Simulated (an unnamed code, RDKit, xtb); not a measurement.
**C5H8O2Si: which of the isomers drawn lies lowest?**

Which of a sample of isomers of C5H8O2Si is the most stable in the gas at 298.15 K, and what are its properties? The sample is small against all isomers, and the most stable one of this formula need not be in it.

The funnel: GFN2-xTB relaxations, single points with a density functional, relaxations at PBE-D3(BJ)/def2-SVP, harmonic vibrations (at GFN2-xTB), and a last energy at a higher level. All values are calculated.

### 1 Candidates

Isomers were taken from a list of plausible structures; this is a sample, not all of them. That gives 14 candidates.

```csv
label,SMILES,spin
c052,C[C@@H]1C=CC(=O)[SiH2]O1,singlet
c114,C#C[C@@H]1[SiH2]OC[C@@H]1O,singlet
c116,O=C(O)CCC#C[SiH3],singlet
c120,C#C[Si@H](C)OC(C)=O,singlet
c141,C=C1OCC=C[SiH2]O1,singlet
c166,C#C/C=C\O[SiH2]OC,singlet
c298,[SiH3]OC1C=COC=C1,singlet
c423,[SiH3]OC1=CCC=CO1,singlet
c590,CCC#CC(=O)O[SiH3],singlet
c599,O=C1C=C(CO[SiH3])C1,singlet
c727,C[C@@H]1C=CC(=O)O[SiH2]1,singlet
c780,C#C[Si@H](O)OCC=C,singlet
c819,Cc1ccc(O[SiH3])o1,singlet
c825,C#C[SiH2][C@H](C)OC=O,singlet
```

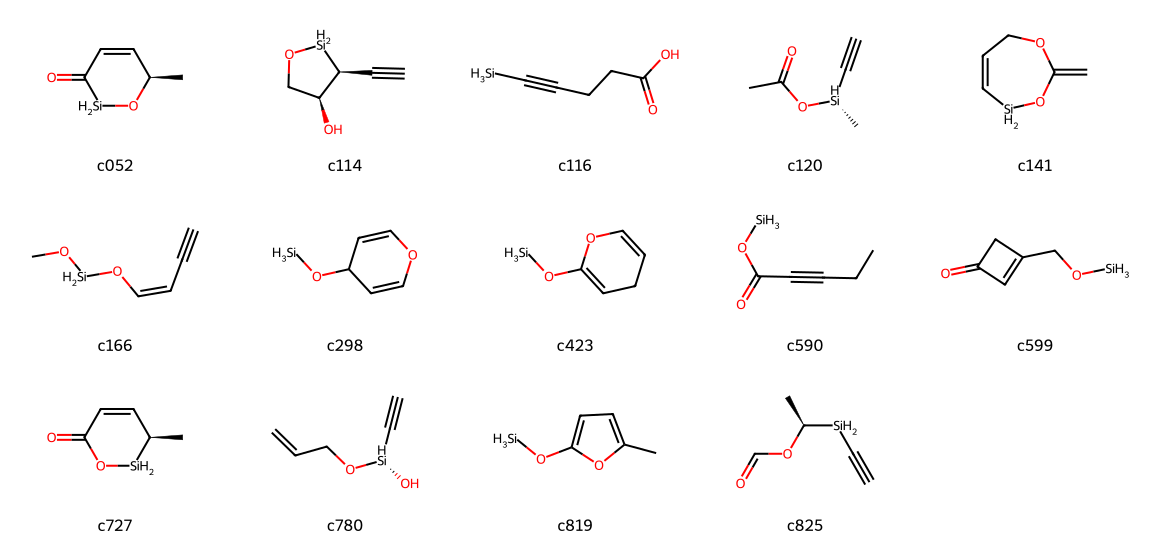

Structural formulas of the candidates.

Candidates are built by distance geometry, with a force field where one applies, in up to four conformers (letters a to d).

### 2 Search with GFN2-xTB

All 29 starts are relaxed the same way. One of them, c423a (taken from a list of plausible isomers, embedded by distance geometry and MMFF94), in full:

File start.xyz:

```xyz
16
c423a
C     -0.543407    -0.067429     0.158088
C     -0.492173    -1.382534    -0.245302
C     -0.132795    -2.510835     0.661242
C      0.287185    -2.015217     2.050455
C      0.221630    -0.725411     2.349044
O     -0.892477     0.881851    -0.769004
O     -0.107980     0.302935     1.463765
Si    -0.937767     2.452011    -0.438181
H     -1.432631     3.259733    -1.593334
H      0.404001     2.966165     0.009117
H     -1.921861     2.754761     0.716468
H     -0.825497    -1.623887    -1.267865
H     -0.928891    -3.164890     0.784214
H      0.749664    -3.030511     0.224468
H      0.583428    -2.722372     2.760102
H      0.487095    -0.271441     3.319898
```

Started as:

```sh
xtb start.xyz --gfn 2 --opt
```

The log of the run, shortened:

```text
* xtb version 6.7.1
[...]
          :  # basis functions                  46          :
[...]
          :  # electrons                        44          :
[...]
          :  Hamiltonian                  GFN2-xTB          :
[...]
          :  net charge                          0          :
          :  unpaired electrons                  0          :
[...]
   *** convergence criteria satisfied after 13 iterations ***
[...]
   *** GEOMETRY OPTIMIZATION CONVERGED AFTER 10 ITERATIONS ***
[...]
   *** convergence criteria satisfied after 3 iterations ***
[...]
         ::                     SUMMARY                     ::
         :::::::::::::::::::::::::::::::::::::::::::::::::::::
         :: total energy             -24.679948794308 Eh    ::
         :: gradient norm              0.000327186865 Eh/a0 ::
         :: HOMO-LUMO gap              3.835654508328 eV    ::
         ::.................................................::
         :: SCC energy               -24.975310400645 Eh    ::
         :: -> isotropic ES            0.045047957034 Eh    ::
         :: -> anisotropic ES          0.001830961891 Eh    ::
         :: -> anisotropic XC          0.002391763186 Eh    ::
         :: -> dispersion             -0.012118625348 Eh    ::
         :: repulsion energy           0.295361606338 Eh    ::
         :: add. restraining           0.000000000000 Eh    ::
         :: total charge              -0.000000000000 e     ::
         :::::::::::::::::::::::::::::::::::::::::::::::::::::
[...]
        22        2.0000           -0.3596471              -9.7865 (HOMO)
        23                         -0.2186894              -5.9508 (LUMO)
[...]
     #   Z          covCN         q      C6AA      α(0)
     1   6          2.847     0.258    22.676     7.804
     2   6          2.894    -0.112    30.823     9.103
     3   6          3.811    -0.040    21.288     6.567
     4   6          2.892    -0.070    29.738     8.941
     5   6          2.807     0.087    26.042     8.361
     6   8          1.625    -0.358    20.060     6.045
     7   8          1.710    -0.266    18.400     5.792
     8  14          3.643     0.518    97.137    18.900
     9   1          0.921    -0.083     5.015     3.502
    10   1          0.919    -0.081     4.931     3.473
    11   1          0.919    -0.081     4.936     3.475
    12   1          0.926     0.046     2.370     2.408
    13   1          0.923     0.042     2.421     2.433
    14   1          0.923     0.042     2.420     2.433
[...]
molecular dipole:
                 x           y           z       tot (Debye)
 q only:        0.095       0.026       0.310
   full:        0.146      -0.297       0.367       1.257
molecular quadrupole (traceless):
[...]
          | TOTAL ENERGY              -24.679948794308 Eh   |
          | GRADIENT NORM               0.000327186865 Eh/α |
          | HOMO-LUMO GAP               3.835654508328 eV   |
           -------------------------------------------------
[...]
```

### 3 Distinct minima at GFN2-xTB

29 of the 29 relaxations converged; 1 ended on a minimum already found. 28 distinct structures remain, the lowest 22 here:

```csv
label,start,SMILES after,spin,energy (kcal/mol)
c819b,drawn,Cc1ccc(O[SiH3])o1,singlet,0.0
c819a,drawn,Cc1ccc(O[SiH3])o1,singlet,1.9
c727a,drawn,C[C@@H]1C=CC(=O)O[SiH2]1,singlet,16.4
c423a,drawn,[SiH3]OC1=CCC=CO1,singlet,16.8
c298a,drawn,[SiH3]OC1C=COC=C1,singlet,26.7
c052a,drawn,C[C@@H]1C=CC(=O)[SiH2]O1,singlet,34.5
c590a,drawn,CCC#CC(=O)O[SiH3],singlet,35.1
c166b,drawn,C#C/C=C\O[SiH2]OC,singlet,37.2
c141a,drawn,C=C1OCC=C[SiH2]O1,singlet,37.4
c166a,drawn,C#C/C=C\O[SiH2]OC,singlet,38.8
c599a,drawn,O=C1C=C(CO[SiH3])C1,singlet,46.4
c780a,drawn,C#C[Si@H](O)OCC=C,singlet,49.7
c120c,drawn,C#C[Si@H](C)OC(C)=O,singlet,50.7
c120a,drawn,C#C[Si@H](C)OC(C)=O,singlet,50.9
c120b,drawn,C#C[Si@H](C)OC(C)=O,singlet,51.2
c780b,drawn,C#C[Si@H](O)OCC=C,singlet,51.6
c780c,drawn,C#C[Si@H](O)OCC=C,singlet,52.0
c780d,drawn,C#C[Si@H](O)OCC=C,singlet,52.1
c114a,drawn,C#C[C@@H]1[SiH2]OC[C@@H]1O,singlet,54.6
c114c,drawn,C#C[C@@H]1[SiH2]OC[C@@H]1O,singlet,55.4
c114b,drawn,C#C[C@@H]1[SiH2]OC[C@@H]1O,singlet,56.5
c116a,drawn,O=C(O)CCC#C[SiH3],singlet,70.3
```

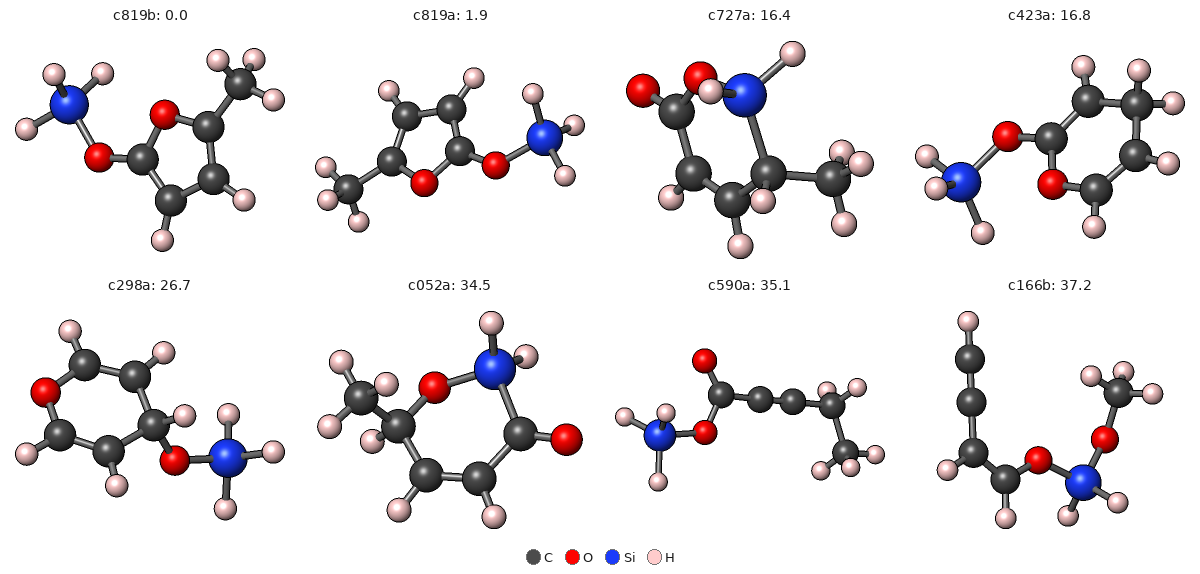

The 8 lowest minima that did not fall apart, with their GFN2-xTB energies in kcal/mol.

### 4 Second filter: single points

A choice of the minima (the low ones first, few conformers of a pattern, up to a cap) and the lowest that fell apart get a single point at r2SCAN-D4/def2-SVP on the tight-binding geometry, and one at HF/STO-3G for comparison. The lowest singlets are also tried as triplets at the same geometry (label ending in t). The first, c819b:

File input.yaml:

```yaml
basis:
  gaussian:
    orbitals: def2-SVP
crystal:
  periodic: [false, false, false]
  atoms:
    - symbol: C
      position_ang: [-1.603798, -2.433759, 1.099703]
    - symbol: C
      position_ang: [-0.502352, -1.979415, 0.211161]
    - symbol: C
      position_ang: [0.043302, -2.509544, -0.913918]
    - symbol: C
      position_ang: [1.076848, -1.625912, -1.331372]
    - symbol: C
      position_ang: [1.080951, -0.617017, -0.420309]
    - symbol: O
      position_ang: [1.839953, 0.465183, -0.331601]
    - symbol: O
      position_ang: [0.133793, -0.812220, 0.520487]
    - symbol: Si
      position_ang: [1.746691, 1.610345, 0.842005]
    - symbol: H
      position_ang: [-1.236808, -2.590145, 2.113564]
    - symbol: H
      position_ang: [-2.394386, -1.685367, 1.141014]
    - symbol: H
      position_ang: [-2.013782, -3.365224, 0.721599]
    - symbol: H
      position_ang: [-0.246544, -3.419796, -1.397512]
    - symbol: H
      position_ang: [1.719325, -1.725712, -2.180137]
    - symbol: H
      position_ang: [2.816307, 2.469384, 0.360304]
    - symbol: H
      position_ang: [0.424769, 2.235565, 0.835763]
    - symbol: H
      position_ang: [2.001253, 1.012431, 2.152206]
magnetization:
  spin_polarized: false
hamiltonian:
  xc: {name: r2SCAN}
  dispersion: d4
scf:
  lower_state_search: "off"
```

Started as:

```sh
dft run input.yaml --threads 4 --pin off --max-ram 7830MiB --events-out events.jsonl --progress --plain --runs-dir runs
```

The log of the run, shortened:

```text
Warning: RAYON_NUM_THREADS=4 ignored (pool sized by the plan → 4); use --threads N
Functional definition: r2SCAN
  name "r2SCAN"
[...]
1736 factors; their error is unknown
[...]
mean field -17271.68561541 eV, -634.7227391972 hartree, gradient 9.7e-6 eV, S^2 0.000000; 0 other end points of the search recorded, 0 dependent functions left out
reference -17271.68562814 eV, -634.7227396650 hartree; 34, 34 occupied and 122, 122 virtual orbitals, 1736 factors
Total energy: -17271.79439010 eV, -634.7267365936 hartree
Checks for a lower state left out: stability, starts, cluster_reference, orbital_swaps, neighbouring_geometries, increment
```

It took 2.5 s on 4 threads of Arm Neoverse V1, shared host; peak memory 0.21 GiB.

Relative energies in kcal/mol, each column from its lowest structure that stays in one piece:

```csv
label,SMILES,spin,GFN2-xTB,HF/STO-3G,r2SCAN-D4/def2-SVP
c727a,C[C@@H]1C=CC(=O)O[SiH2]1,singlet,16.4,0.4,0.0
c819b,Cc1ccc(O[SiH3])o1,singlet,0.0,0.0,17.0
c819a,Cc1ccc(O[SiH3])o1,singlet,1.9,2.7,18.2
c423a,[SiH3]OC1=CCC=CO1,singlet,16.8,17.2,31.8
c298a,[SiH3]OC1C=COC=C1,singlet,26.7,35.9,40.1
c727at,C[C@@H]1C=CC(=O)O[SiH2]1,triplet,–,–,85.6
c819bt,Cc1ccc(O[SiH3])o1,triplet,–,–,105.3
```

### 5 Relaxing the best candidates

3 candidates are relaxed at PBE-D3(BJ)/def2-SVP (chosen among the lowest in one piece, one conformer a pattern). The first, c727a:

File input.yaml:

```yaml
crystal:
  periodic: [false, false, false]
  atoms:
    - symbol: C
      position_ang: [-0.196137, 1.466202, -0.260243]
    - symbol: C
      position_ang: [0.055790, -0.046161, -0.164442]
    - symbol: C
      position_ang: [-1.268926, -0.734781, -0.072427]
    - symbol: C
      position_ang: [-1.745475, -1.454584, 0.941381]
    - symbol: C
      position_ang: [-1.067910, -1.763605, 2.207551]
    - symbol: O
      position_ang: [-1.596427, -2.373085, 3.099092]
    - symbol: O
      position_ang: [0.194301, -1.326354, 2.353087]
    - symbol: Si
      position_ang: [1.172615, -0.540129, 1.307662]
    - symbol: H
      position_ang: [-0.869131, 1.694582, -1.085617]
    - symbol: H
      position_ang: [-0.645176, 1.838130, 0.657994]
    - symbol: H
      position_ang: [0.741423, 1.991379, -0.422504]
    - symbol: H
      position_ang: [0.504672, -0.351544, -1.116452]
    - symbol: H
      position_ang: [-1.913261, -0.585351, -0.933840]
    - symbol: H
      position_ang: [-2.740336, -1.874847, 0.891094]
    - symbol: H
      position_ang: [1.652630, 0.615755, 2.053928]
    - symbol: H
      position_ang: [2.197773, -1.496384, 0.899666]
basis:
  gaussian: {orbitals: def2-SVP}
total_charge: 0
hamiltonian: {xc: pbe, dispersion: d3bj}
scf: {lower_state_search: off}
relax: {f_tol: 0.006}
```

Started as:

```sh
dft run input.yaml --threads 4 --pin off --max-ram 7830MiB --events-out events.jsonl --progress --plain --runs-dir runs
```

The log of the run, shortened:

```text
Warning: RAYON_NUM_THREADS=4 ignored (pool sized by the plan → 4); use --threads N
[...]
Functional definition: PBE
  name "PBE"
[...]
1736 factors; their error is unknown
[...]
mean field -17262.92261994 eV, -634.4007050537 hartree, gradient 7.7e-6 eV, S^2 0.000000; 0 other end points of the search recorded, 0 dependent functions left out
[...]
reference -17262.92265687 eV, -634.4007064109 hartree; 34, 34 occupied and 122, 122 virtual orbitals, 1736 factors
relax step   1: F+E_penalty+E_count = -17263.36946742 eV  Δ(F+E_penalty+E_count) = +0.000e0 eV  max|allowed force component| = 1.507e0 eV/Å  Δτ_max = 0.0000 Å  (21 SCF iters, accepted)
[...]
relax step   6: F+E_penalty+E_count = -17263.61649482 eV  Δ(F+E_penalty+E_count) = -1.055e-3 eV  max|allowed force component| = 2.933e-2 eV/Å  Δτ_max = 0.0183 Å  (24 SCF iters, accepted)
[...]
Atom 7 at     1.199599    -0.615249     1.189352 Å, force     0.002139     0.000197    -0.000515 eV/Å
Atom 8 at    -1.035341     1.788270    -0.847109 Å, force    -0.000003    -0.000127    -0.000412 eV/Å
Atom 9 at    -0.790498     1.670399     0.920384 Å, force    -0.000186    -0.000105     0.000650 eV/Å
Atom 10 at     0.575949     2.140467    -0.142808 Å, force    -0.000468     0.000028    -0.000152 eV/Å
Atom 11 at     0.610571    -0.133603    -1.183231 Å, force    -0.000684    -0.000408     0.000765 eV/Å
Atom 12 at    -1.679311    -0.994357    -1.174154 Å, force     0.000430    -0.000217    -0.000065 eV/Å
Atom 13 at    -2.604030    -2.094285     0.768092 Å, force    -0.000470     0.000434    -0.000358 eV/Å
Atom 14 at     2.126435     0.433672     1.724213 Å, force    -0.000328     0.000022     0.000298 eV/Å
Atom 15 at     1.962457    -1.846845     0.790444 Å, force     0.000186    -0.000110     0.000329 eV/Å
Dipole moment:     0.263092     0.334858    -0.884955 e Å
Checks for a lower state left out: stability, starts, cluster_reference, orbital_swaps, neighbouring_geometries, increment
```

It took 35 s on 4 threads of Arm Neoverse V1, shared host; peak memory 0.2 GiB.

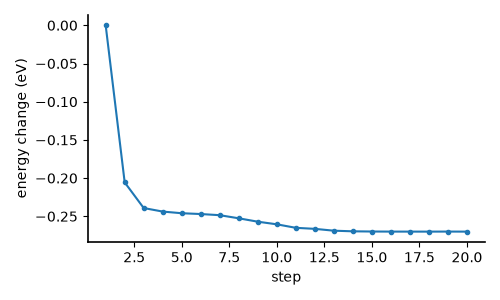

Energy along the run, all evaluated steps.

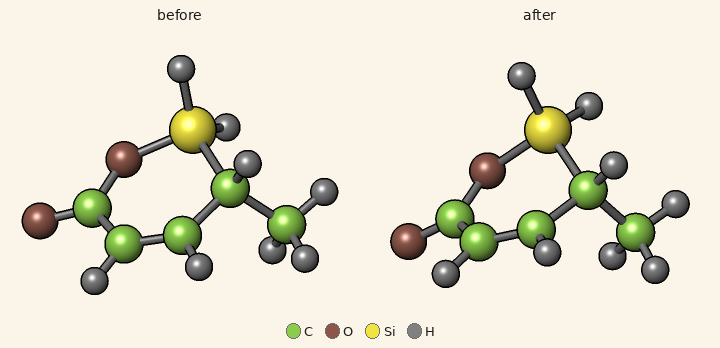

Before and after, at one scale.

After the run. Bond lengths: C1–C2 1.547 Å, C2–C3 1.512 Å, C3–C4 1.356 Å, C4–C5 1.493 Å, C5–O6 1.213 Å, C5–O7 1.371 Å, C2–Si8 1.894 Å, O7–Si8 1.712 Å, C1–H9 1.110 Å, C1–H10 1.109 Å, C1–H11 1.109 Å, C2–H12 1.112 Å, C3–H13 1.106 Å, C4–H14 1.100 Å, Si8–H15 1.498 Å, Si8–H16 1.503 Å. Some angles: C1–C2–C3 111.2°, C1–C2–Si8 112.8°, C3–C2–Si8 106.7°, C2–C3–C4 126.0°, C3–C4–C5 126.9°, C4–C5–O6 122.3°, C4–C5–O7 117.3°, O6–C5–O7 120.4°, C5–O7–Si8 124.2°, C2–Si8–O7 104.3°.

### 6 Ranking at PBE-D3(BJ)/def2-SVP

```csv
label,spin,r2SCAN-D4/def2-SVP (kcal/mol),"PBE-D3(BJ)/def2-SVP, relaxed (kcal/mol)",time
c727a,singlet,0.0,0.0,35 s
c819b,singlet,17.0,17.0,17 s
c423a,singlet,31.8,31.6,15 s
```

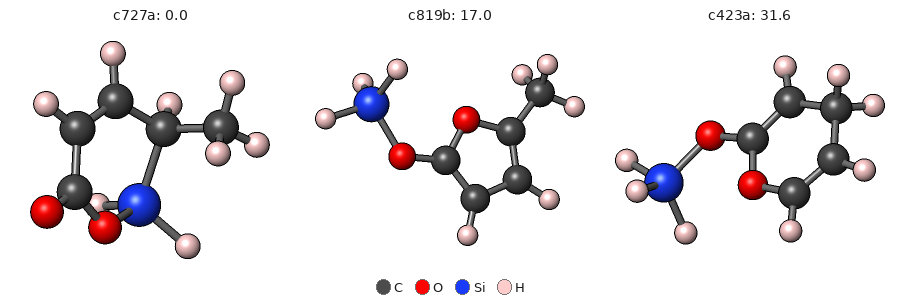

The relaxed structures, with energies at PBE-D3(BJ)/def2-SVP in kcal/mol.

### 7 Harmonic analysis of the finalists

The lowest few in one piece go on as finalists. In this search the thermal terms come from GFN2-xTB at its own nearest minimum. The first, c727a:

File start.xyz:

```xyz
16
c727a
C     -0.312605     1.482430    -0.062375
C      0.082033    -0.005477    -0.213091
C     -1.139466    -0.896761    -0.213930
C     -1.667401    -1.524883     0.865327
C     -1.152647    -1.485689     2.266366
O     -1.815431    -1.857696     3.211344
O      0.116112    -1.001172     2.457106
Si     1.199599    -0.615249     1.189352
H     -1.035341     1.788270    -0.847109
H     -0.790498     1.670399     0.920384
H      0.575949     2.140467    -0.142808
H      0.610571    -0.133603    -1.183231
H     -1.679311    -0.994357    -1.174154
H     -2.604030    -2.094285     0.768092
H      2.126435     0.433672     1.724213
H      1.962457    -1.846845     0.790444
```

Started as:

```sh
xtb start.xyz --gfn 2 --ohess tight
```

The log of the run, shortened:

```text
* xtb version 6.7.1
[...]
          :  # basis functions                  46          :
[...]
          :  # electrons                        44          :
[...]
          :  Hamiltonian                  GFN2-xTB          :
[...]
          :  net charge                          0          :
          :  unpaired electrons                  0          :
[...]
   *** convergence criteria satisfied after 13 iterations ***
[...]
   *** GEOMETRY OPTIMIZATION CONVERGED AFTER 34 ITERATIONS ***
[...]
   *** convergence criteria satisfied after 3 iterations ***
[...]
         ::                     SUMMARY                     ::
         :::::::::::::::::::::::::::::::::::::::::::::::::::::
         :: total energy             -24.680441906120 Eh    ::
         :: gradient norm              0.000071038330 Eh/a0 ::
         :: HOMO-LUMO gap              3.279193407573 eV    ::
         ::.................................................::
         :: SCC energy               -24.975735649589 Eh    ::
         :: -> isotropic ES            0.062353507228 Eh    ::
         :: -> anisotropic ES          0.002357393717 Eh    ::
         :: -> anisotropic XC          0.004618060148 Eh    ::
         :: -> dispersion             -0.012662274447 Eh    ::
         :: repulsion energy           0.295293743469 Eh    ::
         :: add. restraining           0.000000000000 Eh    ::
         :: total charge               0.000000000000 e     ::
         :::::::::::::::::::::::::::::::::::::::::::::::::::::
[...]
        22        2.0000           -0.4015910             -10.9278 (HOMO)
        23                         -0.2810828              -7.6487 (LUMO)
[...]
molecular dipole:
                 x           y           z       tot (Debye)
 q only:        0.974       0.743      -1.483
   full:        0.651       0.775      -1.723       5.079
molecular quadrupole (traceless):
[...]
          | TOTAL ENERGY              -24.680441906129 Eh   |
          | TOTAL ENTHALPY            -24.553430368295 Eh   |
          | TOTAL FREE ENERGY         -24.596447192347 Eh   |
          | GRADIENT NORM               0.000071080925 Eh/α |
[...]
```

### 8 Thermal terms of the finalists

As xtb prints them, at 298.15 K, with its own treatment of low modes:

```csv
label,SMILES,spin,lowest mode (cm⁻¹),zero-point (kcal/mol),G − E (kcal/mol)
c727a,C[C@@H]1C=CC(=O)O[SiH2]1,singlet,24,73.6,52.7
c819b,Cc1ccc(O[SiH3])o1,singlet,64,71.7,50.0
c423a,[SiH3]OC1=CCC=CO1,singlet,62,71.7,50.5
```

### 9 Energies at the top level

Single points at CCSD(T)/def2-SVP + MP2/def2-TZVPP - MP2/def2-SVP on the refined geometries decide the order.

c727a, CCSD(T)/def2-SVP:

File input.yaml:

```yaml
crystal:
  periodic: [false, false, false]
  atoms:
    - {symbol: C, position_ang: [-0.312605, 1.482430, -0.062375]}
    - {symbol: C, position_ang: [0.082033, -0.005477, -0.213091]}
    - {symbol: C, position_ang: [-1.139466, -0.896761, -0.213930]}
    - {symbol: C, position_ang: [-1.667401, -1.524883, 0.865327]}
    - {symbol: C, position_ang: [-1.152647, -1.485689, 2.266366]}
    - {symbol: O, position_ang: [-1.815431, -1.857696, 3.211344]}
    - {symbol: O, position_ang: [0.116112, -1.001172, 2.457106]}
    - {symbol: Si, position_ang: [1.199599, -0.615249, 1.189352]}
    - {symbol: H, position_ang: [-1.035341, 1.788270, -0.847109]}
    - {symbol: H, position_ang: [-0.790498, 1.670399, 0.920384]}
    - {symbol: H, position_ang: [0.575949, 2.140467, -0.142808]}
    - {symbol: H, position_ang: [0.610571, -0.133603, -1.183231]}
    - {symbol: H, position_ang: [-1.679311, -0.994357, -1.174154]}
    - {symbol: H, position_ang: [-2.604030, -2.094285, 0.768092]}
    - {symbol: H, position_ang: [2.126435, 0.433672, 1.724213]}
    - {symbol: H, position_ang: [1.962457, -1.846845, 0.790444]}
basis:
  gaussian: {orbitals: def2-SVP}
correlation: {method: ccsd_t, frozen_orbitals: {H: 0, O: 1, C: 1, Si: 5}}
```

Started as:

```sh
dft run input.yaml --threads 4 --pin off --max-ram 7830MiB --events-out events.jsonl --progress --plain --runs-dir runs
```

The log of the run, shortened:

```text
Warning: RAYON_NUM_THREADS=4 ignored (pool sized by the plan → 4); use --threads N
Functional definition: HF
  name "HF"
[...]
1571 factors; integrals over basis functions are off by at most 1.5e-3 eV
[...]
mean field -17206.83932022 eV, -632.3396818036 hartree, gradient 1.3e-6 eV, S^2 0.000000; 0 other end points of the search recorded, 0 dependent functions left out; unrestricted orbitals would lower it
12 core orbitals not correlated: weight in the atoms' cores, before any rotation towards them, 1.000 or more for the frozen orbitals, at most 0.000 for the correlated occupied ones
reference -17206.83932022 eV, -632.3396818036 hartree; 22, 22 occupied and 122, 122 virtual orbitals, 1571 factors
second order -30.55692269 eV of doubles, -0.00000000 eV of singles
cycle   1  -31.07326676 eV  change   -5.2e-1 eV  update   1.5e-1
[...]
cycle  10  -32.20297610 eV  change   -3.1e-5 eV  update   2.8e-5
perturbative correction -1.15196513 eV, -0.0423339375 hartree
Total energy: -17240.19426145 eV, -633.5654532848 hartree
```

Run time: 59 s. Hardware: 4 threads of Arm Neoverse V1, shared host; peak memory 1.6 GiB.

[end of part 1 of 2]
